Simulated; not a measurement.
**Simulated STM of Cr monolayer on Co(0001), started antiferromagnetic**

Aim: Tersoff-Hamann images and vacuum spectra of Cr monolayer on Co(0001), started antiferromagnetic.

Calculated with an electronic-structure code; plane-wave DFT, PBE, built-in PAW, in the first sound run; inputs show where later runs differ.

## Step 1: The starting structure

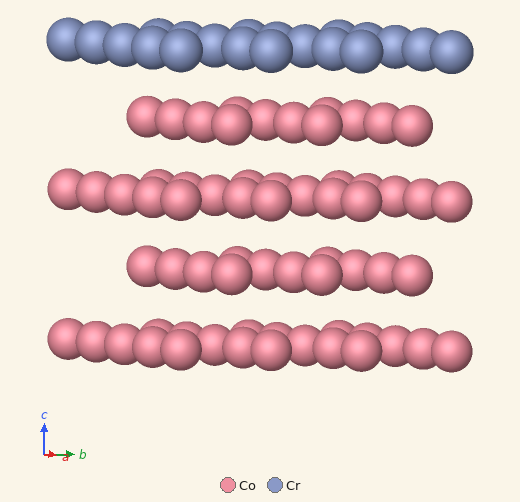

The cell as given, from the side, with the c axis up (cobalt pink, chromium light blue). 2×3×1 cells are drawn. Some periodic images of atoms are drawn too.

The cell holds 10 atoms: 8 Co and 2 Cr. Its edges and angles: a = 5.020 Å, b = 2.510 Å, c = 25.142 Å, α = 90.0°, β = 90.0°, γ = 60.0°. Vacuum lies along c.

## Step 2: Relaxing the slab

The structure is relaxed first, because levels and dipoles at a surface follow the positions of the outer atoms.

input.yaml reads:

```yaml
crystal:
  lattice:
    - [5.02, 0.0, 0.0]
    - [1.255, 2.1737237635, 0.0]
    - [0.0, 0.0, 25.14244]
  atoms:
    - { symbol: Co, position: [0.0, 0.0, 0.3380737908], spin: 1.7 }
    - { symbol: Co, position: [0.5, 0.0, 0.3380737908], spin: 1.7 }
    - { symbol: Co, position: [0.33333333, 0.66666667, 0.4190368954], spin: 1.7 }
    - { symbol: Co, position: [0.83333333, 0.66666667, 0.4190368954], spin: 1.7 }
    - { symbol: Co, position: [0.0, 0.0, 0.5], spin: 1.7 }
    - { symbol: Co, position: [0.5, 0.0, 0.5], spin: 1.7 }
    - { symbol: Co, position: [0.33333333, 0.66666667, 0.5809631046], spin: 1.7 }
    - { symbol: Co, position: [0.83333333, 0.66666667, 0.5809631046], spin: 1.7 }
    - { symbol: Cr, position: [0.0, 0.0, 0.6619262092], spin: 3.0 }
    - { symbol: Cr, position: [0.5, 0.0, 0.6619262092], spin: -3.0 }
magnetization:
  spin_polarized: true
kpoints:
  mp_grid: { grid: [7, 13, 1] }
hamiltonian:
  xc: pbe
scf:
  occupations: { method: fermi_dirac, width: 0.1 }
  convergence: { dr2_threshold: 1.0e-08 }
efield:
  axis: 3
  dipole_correction: true
  ramp_position: 0.97
  ramp_width: 0.06
relax:
  f_tol: 0.015
  max_steps: 90
  constraints: [{ sites: [0, 1, 2, 3] }]
output:
  write_potential: true
  write_density: true
  volumetric_format: npy
```

Launch:

```sh
$ dft run input.yaml --threads 4 --pin off --max-ram 12288MiB --backend cpu --events-out ev --progress --plain --runs-dir out
```

Numbers of over 12 decimals in the logs are rounded to 6 here.

Log:

```text
Warning: crystal.symmetry: narrowed to the stabiliser of the k-point mesh — unitary ops 2 → 1; excluded 1 operation that carries a point of the 7×13×1 mesh (shift [0, 0, 0]) off the mesh (the run samples exactly the mesh kpoints.mp_grid names, as under crystal.symmetry.detect: false, and its converged state has the mesh's symmetry, not the crystal's; ε∞, the Born charges and the force constants of a linear response (`dielectric:` by the response, `phonons.method: dfpt`) are averaged over those of the crystal's operations that the state keeps within a tolerance, where `mesh_tensors`, `unaveraged_element` or `gamma_mean_max_change_ev_ang2` stands beside them; [rest of the remark cut]
Engine: dft, aarch64-unknown-linux-gnu
Pseudopotentials: kind: paw
Pseudopotential: Co, paw, valence charge 17, recommended cutoff 420 eV (normal), Co.paw
Pseudopotential: Cr, paw, valence charge 14, recommended cutoff 420 eV (normal), Cr.paw
Functional definition: PBE
  parameter kappa = 0.804
  parameter beta = 0.066725
  exchange = pbe_x(kappa = kappa, mu = beta*pi^2/3)
  correlation = pbe_c(beta = beta)
Crystal: 10 atoms, lattice volume = 274.357 Å³
Basis set: ecut = 420 eV, 5391 PW (Γ), exchange–correlation on 72×36×360 points (8 copies of the dense FFT grid, shifted against one another)
Bands: 111, of which v1, the nominal top of the filled ones, is band 82 counted from 1 (81 counted from 0)
Symmetry: 1 space group operations
k-points: 46 of 91 (time reversal used)
Non-local potential: Co, projectors of the file, l = 0: 3, l = 1: 2, l = 2: 3, l = 3: 1
Non-local potential: Cr, projectors of the file, l = 0: 3, l = 1: 2, l = 2: 3, l = 3: 1
PAW form: soft (Blöchl's): semilocal exchange-correlation on the pseudo side does not see the compensation charge
PAW one-centre angular grid: Co, 590 points (default); XC on 64 Gauss nodes
PAW one-centre angular grid: Cr, 590 points (default); XC on 64 Gauss nodes
Initial density: superposition of atomic densities (neutral atoms: chi_scale 0, normalization atom)
Starting moments: Σ|m| = 19.6 μB on 10 of 10 sites
Initial wavefunctions: pseudopotential atomic-orbital guess
Functional: x = pbe(κ = 0.804, μ = 0.219515), c = pbe(β = 0.066725)
SCF iter   1: F=—  HF=-47758.615236 eV  |F-HF|=—  |Δ(HF+E_count)|=         —  Δρ=5.31e-2 (↑3.70e-2 ↓5.31e-2)  dr2=4.94e1  dr2_m=1.36e0  M=12.874 μB ∫|m|=17.817 μB  β_m=1.00  ethr=3.10e-3  p=0.000 e·Å  D=2.49e-7 V/Å  ΔV_dip=-0.00 eV  dr2_dipole=8.39e0  V_vac-E_F(+/−)=7.22/7.22 eV  ⟨swp⟩=8.8  Hψ=49643  notcnv=0  defer=504
Mixer restart at iter 1: flushing history
efield: sawtooth ramp at fractional position 0.9700 (set: `efield.ramp_position`, or a place that a band, a saddle search or an elastic batch's reference lends), width 0.0600; the density the first Hamiltonian is built on has a dipole p = 0.000 e·Å; the dipole correction subtracts the counter field D = 2.49e-7 V/Å, which shifts the + side's vacuum level by -0.00 eV against the − side's; the planar-averaged density in the ramp window peaks in size at 1.1e-5 e/Å³
preconditioner: auto → LDOS  [metal: Δε(μ)=0.003 eV  Ē_g=6.924 eV  σ=0.100 eV  W_gap=0.01  n_scr=56 (ndim 8)  ℏωp=20.5 eV  f_vac=0.536  D(μ)=12.13/eV (n_scr^D=82)]
spin=Collinear: LDOS preconditioning applied to the charge; magnetization (m = ρ↑ − ρ↓) channel mixes plain (no charge-response kernel on spin).
SCF iter   2: F=—  HF=-47754.745651 eV  |F-HF|=—  |Δ(HF+E_count)|=    3.87e0  Δρ=2.11e-2 (↑2.11e-2 ↓1.49e-2)  dr2=6.56e0  dr2_m=1.46e-1  M=12.860 μB ∫|m|=18.472 μB  β_m=0.33  ethr=3.10e-3  p=0.011 e·Å  D=6.96e-3 V/Å  ΔV_dip=-0.17 eV  dr2_dipole=1.03e0  V_vac-E_F(+/−)=6.29/6.46 eV  ⟨swp⟩=3.0  Hψ=20146  notcnv=0  defer=945
density mixer auto → msr1: a metal under ldos (density of states about μ 3.21 of a free-electron gas's, 56 screened modes)
SCF iter   3: F=—  HF=-47757.902023 eV  |F-HF|=—  |Δ(HF+E_count)|=    3.16e0  Δρ=8.42e-3 (↑8.42e-3 ↓8.16e-3)  dr2=4.59e-1  dr2_m=9.67e-2  M=12.753 μB ∫|m|=18.593 μB  β_m=0.40  ethr=3.10e-3  p=0.008 e·Å  D=5.34e-3 V/Å  ΔV_dip=-0.13 eV  dr2_dipole=3.48e-3  V_vac-E_F(+/−)=5.78/5.91 eV  ⟨swp⟩=2.8  Hψ=15795  notcnv=0  defer=907
SCF iter   4: F=—  HF=-47759.668928 eV  |F-HF|=—  |Δ(HF+E_count)|=    1.77e0  Δρ=5.69e-3 (↑5.34e-3 ↓5.69e-3)  dr2=4.34e-1  dr2_m=4.07e-2  M=12.647 μB ∫|m|=18.533 μB  β_m=0.55  ethr=2.80e-4  p=0.006 e·Å  D=3.90e-3 V/Å  ΔV_dip=-0.10 eV  dr2_dipole=1.63e-1  V_vac-E_F(+/−)=5.39/5.49 eV  ⟨swp⟩=2.4  Hψ=17291  notcnv=0  defer=876
SCF iter   5: F=—  HF=-47760.437022 eV  |F-HF|=—  |Δ(HF+E_count)|=   7.68e-1  Δρ=4.92e-3 (↑2.61e-3 ↓4.92e-3)  dr2=1.19e-1  dr2_m=2.43e-2  M=12.476 μB ∫|m|=18.302 μB  β_m=0.69  ethr=2.65e-4  p=-0.001 e·Å  D=-7.51e-4 V/Å  ΔV_dip=0.02 eV  dr2_dipole=4.85e-2  V_vac-E_F(+/−)=5.24/5.22 eV  ⟨swp⟩=2.2  Hψ=16043  notcnv=0  defer=859
SCF iter   6: F=—  HF=-47760.991589 eV  |F-HF|=—  |Δ(HF+E_count)|=         —  Δρ=2.45e-2 (↑2.45e-2 ↓2.18e-2)  dr2=3.37e-1  dr2_m=1.31e0  M=11.807 μB ∫|m|=16.329 μB  β_m=1.00  ethr=7.23e-5  p=-0.008 e·Å  D=-5.27e-3 V/Å  ΔV_dip=0.13 eV  dr2_dipole=9.64e-2  V_vac-E_F(+/−)=5.20/5.07 eV  ⟨swp⟩=2.4  Hψ=20105  notcnv=0  defer=853  κ⁻¹=7.2e-4(r=4)
SCF iter   7: F=—  HF=-47761.869039 eV  |F-HF|=—  |Δ(HF+E_count)|=   8.77e-1  Δρ=3.01e-2 (↑2.64e-2 ↓3.01e-2)  dr2=5.25e1  dr2_m=3.31e-1  M=12.292 μB ∫|m|=16.764 μB  β_m=0.69  ethr=3.05e-5  p=0.014 e·Å  D=9.39e-3 V/Å  ΔV_dip=-0.24 eV  dr2_dipole=1.71e1  V_vac-E_F(+/−)=4.13/4.36 eV  ⟨swp⟩=3.8  Hψ=26715  notcnv=0  defer=847
SCF iter   8: F=—  HF=-47761.038741 eV  |F-HF|=—  |Δ(HF+E_count)|=   8.30e-1  Δρ=1.59e-2 (↑1.59e-2 ↓1.48e-2)  dr2=4.13e0  dr2_m=3.70e-2  M=11.599 μB ∫|m|=15.464 μB  β_m=0.63  ethr=3.05e-5  p=-0.016 e·Å  D=-1.06e-2 V/Å  ΔV_dip=0.27 eV  dr2_dipole=8.43e-1  V_vac-E_F(+/−)=5.07/4.80 eV  ⟨swp⟩=3.1  Hψ=26270  notcnv=0  defer=802
SCF iter   9: F=—  HF=-47760.792846 eV  |F-HF|=—  |Δ(HF+E_count)|=   2.46e-1  Δρ=9.70e-3 (↑9.70e-3 ↓5.73e-3)  dr2=4.51e-1  dr2_m=8.10e-2  M=11.555 μB ∫|m|=15.375 μB  β_m=0.54  ethr=3.05e-5  p=-0.024 e·Å  D=-1.57e-2 V/Å  ΔV_dip=0.39 eV  dr2_dipole=1.77e-2  V_vac-E_F(+/−)=5.18/4.79 eV  ⟨swp⟩=3.2  Hψ=24261  notcnv=0  defer=803
SCF iter  10: F=—  HF=-47760.669065 eV  |F-HF|=—  |Δ(HF+E_count)|=   1.24e-1  Δρ=4.27e-3 (↑4.27e-3 ↓3.27e-3)  dr2=1.50e-1  dr2_m=2.19e-2  M=11.623 μB ∫|m|=15.367 μB  β_m=0.56  ethr=3.05e-5  p=-0.016 e·Å  D=-1.07e-2 V/Å  ΔV_dip=0.27 eV  dr2_dipole=5.73e-2  V_vac-E_F(+/−)=5.26/4.99 eV  ⟨swp⟩=3.0  Hψ=22815  notcnv=0  defer=819
[...]
SCF iter   8: F=—  HF=-47760.770173 eV  |F-HF|=—  |Δ(HF+E_count)|=   2.29e-7  Δρ=5.67e-6 (↑5.67e-6 ↓4.14e-6)  dr2=1.29e-7  dr2_m=3.92e-8  M=11.065 μB ∫|m|=13.434 μB  β_m=0.80  ethr=2.46e-10  p=-0.017 e·Å  D=-1.09e-2 V/Å  ΔV_dip=0.27 eV  dr2_dipole=1.71e-9  V_vac-E_F(+/−)=5.26/4.99 eV  ⟨swp⟩=2.2  Hψ=14379  notcnv=0  defer=821
SCF iter   9: F=—  HF=-47760.770173 eV  |F-HF|=—  |Δ(HF+E_count)|=   2.55e-9  Δρ=4.49e-6 (↑4.49e-6 ↓3.92e-6)  dr2=1.41e-7  dr2_m=2.74e-8  M=11.065 μB ∫|m|=13.434 μB  β_m=0.70  ethr=7.84e-11  p=-0.017 e·Å  D=-1.09e-2 V/Å  ΔV_dip=0.27 eV  dr2_dipole=2.28e-8  V_vac-E_F(+/−)=5.26/4.99 eV  ⟨swp⟩=2.7  Hψ=19661  notcnv=0  defer=821
SCF iter  10: F=—  HF=-47760.770173 eV  |F-HF|=—  |Δ(HF+E_count)|=  8.00e-11  Δρ=3.44e-6 (↑3.34e-6 ↓3.44e-6)  dr2=5.21e-8  dr2_m=2.58e-8  M=11.065 μB ∫|m|=13.434 μB  β_m=0.66  ethr=7.84e-11  p=-0.017 e·Å  D=-1.09e-2 V/Å  ΔV_dip=0.27 eV  dr2_dipole=2.07e-8  V_vac-E_F(+/−)=5.26/4.99 eV  ⟨swp⟩=2.1  Hψ=14008  notcnv=0  defer=821
SCF iter  11: F=—  HF=-47760.770173 eV  |F-HF|=—  |Δ(HF+E_count)|=   2.11e-8  Δρ=2.88e-6 (↑2.88e-6 ↓2.81e-6)  dr2=6.48e-9  dr2_m=1.94e-8  M=11.065 μB ∫|m|=13.434 μB  β_m=0.83  ethr=3.18e-11  p=-0.017 e·Å  D=-1.09e-2 V/Å  ΔV_dip=0.27 eV  dr2_dipole=1.00e-9  V_vac-E_F(+/−)=5.26/4.99 eV  ⟨swp⟩=2.2  Hψ=15181  notcnv=0  defer=821
SCF iter  12: F=—  HF=-47760.770173 eV  |F-HF|=—  |Δ(HF+E_count)|=   1.94e-8  Δρ=1.85e-6 (↑1.84e-6 ↓1.85e-6)  dr2=5.88e-9  dr2_m=7.05e-9  M=11.065 μB ∫|m|=13.434 μB  β_m=0.92  ethr=3.95e-12  p=-0.017 e·Å  D=-1.09e-2 V/Å  ΔV_dip=0.27 eV  dr2_dipole=3.89e-10  V_vac-E_F(+/−)=5.26/4.99 eV  ⟨swp⟩=3.3  Hψ=23196  notcnv=0  defer=821
SCF iter  13: F=—  HF=-47760.770173 eV  |F-HF|=—  |Δ(HF+E_count)|=   1.15e-8  Δρ=1.05e-6 (↑1.05e-6 ↓9.58e-7)  dr2=7.40e-9  dr2_m=6.58e-10  M=11.065 μB ∫|m|=13.434 μB  β_m=0.81  ethr=3.58e-12  p=-0.017 e·Å  D=-1.09e-2 V/Å  ΔV_dip=0.27 eV  dr2_dipole=1.20e-10  V_vac-E_F(+/−)=5.26/4.99 eV  ⟨swp⟩=3.3  Hψ=23928  notcnv=0  defer=821
SCF iter  14: F=—  HF=-47760.770173 eV  |F-HF|=—  |Δ(HF+E_count)|=   6.80e-9  Δρ=9.45e-7 (↑9.45e-7 ↓4.31e-7)  dr2=2.60e-9  dr2_m=6.11e-10  M=11.065 μB ∫|m|=13.434 μB  β_m=0.76  ethr=3.58e-12  p=-0.017 e·Å  D=-1.09e-2 V/Å  ΔV_dip=0.27 eV  dr2_dipole=3.95e-10  V_vac-E_F(+/−)=5.26/4.99 eV  ⟨swp⟩=2.3  Hψ=19637  notcnv=0  defer=821
SCF iter  15: F=-47760.770173 eV  HF=-47760.770173 eV  |F-HF|=4.22e-9  |Δ(HF+E_count)|=  6.40e-10  Δρ=1.07e-6 (↑3.53e-7 ↓1.07e-6)  dr2=6.01e-9  dr2_m=8.42e-10  M=11.065 μB ∫|m|=13.434 μB  ethr=1.58e-12  p=-0.017 e·Å  D=-1.09e-2 V/Å  ΔV_dip=0.27 eV  dr2_dipole=4.10e-10  V_vac-E_F(+/−)=5.26/4.99 eV  ⟨swp⟩=6.3  Hψ=59298  notcnv=0
the starting moments were not kept: 1 of 10 ended reversed and 9 kept their direction, counting a site from 0.1 μB. The largest reversed, site 8 (counted from 0, in the order of the report's site_moments_mub), started with +3.0 μB and closes at -2.6e-1 μB in its sphere.
SCF 6 converged in 15 iterations: F = -47760.770173 eV  dr2 = 6.01e-9
relax step   6: F+E_penalty+E_count = -47760.77017287 eV  Δ(F+E_penalty+E_count) = -6.359e-5 eV  max|allowed force component| = 1.815e-3 eV/Å  Δτ_max = 0.0039 Å  (15 SCF iters, accepted)
NSCF: frozen V_eff on 46 k-points
the band table was solved once a step of the walk had ended and its energy, with any forces and stress, was formed, with the checks that follow a solve (54872 applications of the Hamiltonian). They found nothing against the state; the energy, forces and stress were not computed again (output.eigenvalues in the input reference)
WARN: The output density's exchange-correlation potential varies sharply where the density is thin. Do not read a vacuum level from v_tot or v_xc, or from such a field of the output density. On a cell that repeats whose density bears no net charge and no dipole along the vacuum's axis use v_es (v_loc + v_h of the components); under efield.dipole_correction with no amplitude use v_es + v_field, which holds any externa [...]
SCF converged after 15 iterations
Magnetization: 11.0648 μB (87.5324 up, 76.4676 down)
Absolute magnetization: 13.4377 μB (∫|ρ↑−ρ↓|, with the PAW one-centre terms)
Spin contamination: 0.6053 ħ² per cell (⟨S²⟩ above its minimum at these occupations)
Per-site moments (μB) at R_I (Å): [(1.807560, 1.030734), (1.807559, 1.030734), (1.730686, 1.019344), (1.730748, 1.019391), (1.649166, 1.019391), (1.649031, 1.019344), (0.882198, 0.997514), (0.882235, 0.997532), (-0.259203, 0.997514), (-0.260815, 0.997532)]
Free energy (F): -47760.770173 eV
Harris-Foulkes:  -47760.770173 eV  (|F-HF|=4.22e-9)
Internal energy: -47760.385758 eV  (E = F + TS)
E sigma→0 (E₀):  -47760.577965 eV
Entropy (-TS):   -0.384415 eV (-38.442 meV/atom)
Fermi energy:    4.575107 eV
Dipole field:    D = -0.010922 V/Å  (p = -0.016560 e·Å, saw-weighted, corrected)
Work function:   Φ+ = 5.2599 eV   Φ− = 4.9853 eV
Levels:          The Fermi level and band energies are counted from a zero that moves with the ramp; work functions are not
--- Per-component energies (eV) ---
  E_band       = -4561.358434
  E_kinetic    = 4310.109134
  E_local      = -377854.605041  (includes V_loc(G=0)·N_el)
  E_nonlocal   = 3795.245840
  E_hartree    = 185786.253616
  E_xc         = -1546.141959
  E_vxc        = -1990.591956  (∫ρ·V_xc dr)
  E_paw        = -14514.386287  (= ΣΔE_a)
  E_vpaw       = -4393.691671  (= ΣTr[D̂ρ^β])
  E_aug_tail   = 0.001274  (compensation charges beyond the density's cutoff)
  E_efield     = 0.000090  (sawtooth field / dipole correction)
  E_vefield    = -0.331864  (∫n·V_field dr)
  E_ewald      = 152263.137574
  E_smearing   = -0.384415  (= −TS)
  E_closure    = 0.000000  (closes the sum)
  Σ components = -47760.770173   (vs F -47760.770173, Δ=0.00e0)
--- Forces (eV/Å), atoms counted from 1 ---
  atom   1  Co     0.00038558     0.00030750     0.39451414
  atom   2  Co     0.00038154     0.00030920     0.39444535
  atom   3  Co    -0.00035754    -0.00032017    -0.39389446
  atom   4  Co    -0.00040533    -0.00028887    -0.39315536
  atom   5  Co    -0.00181543     0.00104400    -0.00128586
  atom   6  Co     0.00178694    -0.00103374    -0.00148107
  atom   7  Co    -0.00134357     0.00075670     0.00045157
  atom   8  Co     0.00135679    -0.00077126    -0.00031147
  atom   9  Cr     0.00010648    -0.00010611     0.00080679
  atom  10  Cr    -0.00009558     0.00010289    -0.00009886
  max |Σ_I F_I| component: 9.22e-6 eV/Å
--- Band table (eV; the first three rows and the last of 92) ---
  k-point 0 ↑: bands = [... 78 lower, 3.5147, 3.6457, 3.6483, 3.6618, 3.8325, 3.9386, 4.0145, 4.0690, ... 25 higher]
  k-point 1 ↑: bands = [... 78 lower, 3.5033, 3.5577, 3.6194, 3.6530, 3.6708, 3.8850, 3.9272, 4.0371, ... 25 higher]
  k-point 2 ↑: bands = [... 78 lower, 3.3528, 3.5059, 3.5470, 3.5772, 3.7227, 3.7275, 3.9110, 4.1222, ... 25 higher]
  k-point 45 ↓: bands = [... 78 lower, 4.6235, 4.6498, 4.7671, 4.7869, 4.8656, 4.8927, 5.0410, 5.0663, ... 25 higher]
--- Relaxed structure (6 steps of the walk, 6 accepted, 0 SCFs on fresh bases) ---
  F+E_penalty+E_count = -47760.77017287 eV   max|allowed force component| = 1.815e-3 eV/Å
  atoms:
    - { symbol: Co, position: [0.0, 0.0, 0.338074] }
    - { symbol: Co, position: [0.500000, 0.0, 0.338074] }
    - { symbol: Co, position: [0.333333, 0.66666667, 0.419037] }
    - { symbol: Co, position: [0.833333, 0.66666667, 0.419037] }
    - { symbol: Co, position: [-0.000457097, 0.000759893, 0.498701] }
    - { symbol: Co, position: [0.499475, 0.00082745, 0.498700] }
    - { symbol: Co, position: [0.333115, 0.667144, 0.579633] }
    - { symbol: Co, position: [0.833056, 0.667204, 0.579631] }
    - { symbol: Cr, position: [-0.000228954, 0.000493672, 0.656629] }
    - { symbol: Cr, position: [0.499775, 0.000482718, 0.656638] }
```

Run time: 18 min. Hardware: 4 threads of Arm Neoverse V1, shared host; peak memory 2.3 GiB; 72 min of CPU time.

Step by step:

```
step  energy less that of the first step (eV)  largest force component (eV/Å)
   1                                   0.0000                          0.4787
   2                                  -0.0285                          0.3492
   3                                  -0.0367                          0.4143
   4                                  -0.0551                          0.0297
   5                                  -0.0551                          0.0210
   6                                  -0.0552                          0.0018
```

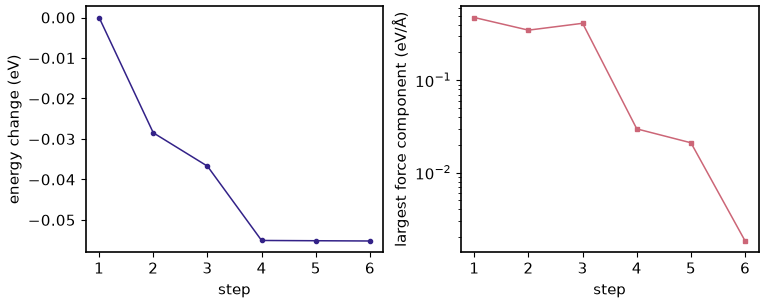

Energy and largest force along the relaxation.

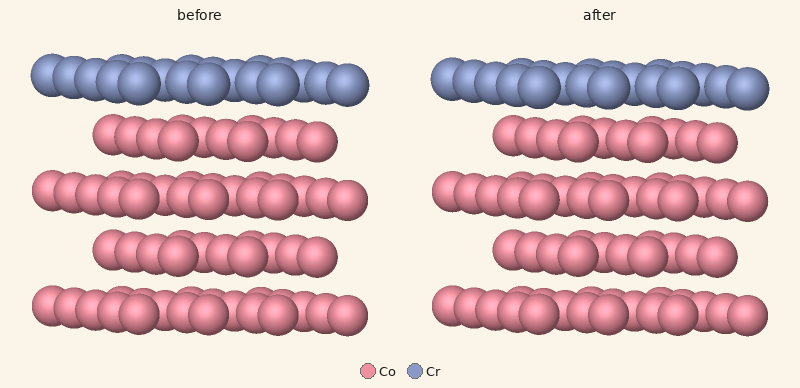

The structure before and after the relaxation, drawn at the same scale.

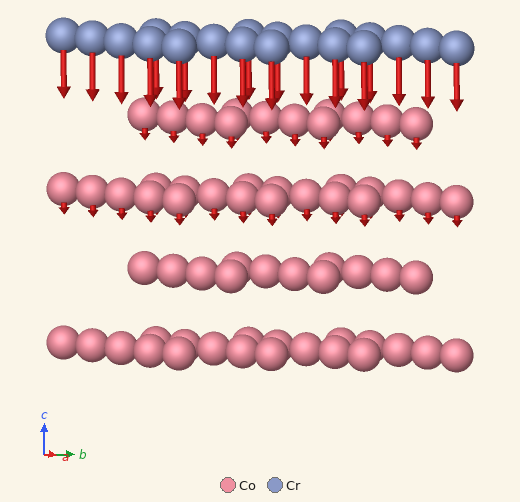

Displacements in the relaxation, exaggerated; the longest in the cell stands for 0.13 Å. 2×3×1 cells are drawn. Some periodic images of atoms are drawn too.

The atoms that moved most (Å):

```
atom      dx     dy      dz  length
 Cr9  -0.001  0.001  -0.133   0.133
Cr10  -0.001  0.001  -0.133   0.133
 Co8  -0.001  0.001  -0.033   0.034
 Co7   0.000  0.001  -0.033   0.033
 Co6  -0.002  0.002  -0.033   0.033
 Co5  -0.001  0.002  -0.033   0.033
```

This step gave:

- energy at zero smearing: -47760.5780 eV
- total moment: 11.06 μB
- work function, upper face: 5.260 eV
- work function, lower face: 4.985 eV
- dipole along the normal: -0.01656 e·Å
- step between the vacuum levels: 0.2746 eV

Site moment by atom:

```
atom  site moment (μB)
 Co1              1.81
 Co2              1.81
 Co3              1.73
 Co4              1.73
 Co5              1.65
 Co6              1.65
 Co7              0.88
 Co8              0.88
 Cr9             -0.26
Cr10             -0.26
```

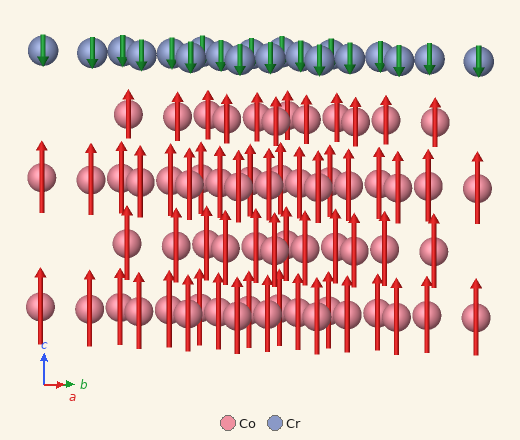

Site moment as arrows, the longest 1.81 μB. Up and down stand for the sign. Arrows give size and sign along the axis of quantisation, drawn up and down the page. Each arrow also spans its atom, so small moments look longer than they are. The two directions have two colours. 2×3×1 cells are drawn. Some periodic images of atoms are drawn too.

The relaxation took 6 steps and lowered the energy by 0.055 eV; the largest force on the free atoms ends at 0.0018 eV/Å.

The work function of the upper face is 5.26 eV.

(Part 1 of 3 ends here.)

[Logs are printed without paths, hosts, clocks, repeated set-up lines and the standing remarks that a program may print on its own settings, such as how far it seeks lower states.]

[Hosts, paths, dates, database ids (printed as entryN), source tags and the programs' standing remarks are cut or masked in the printed files.]
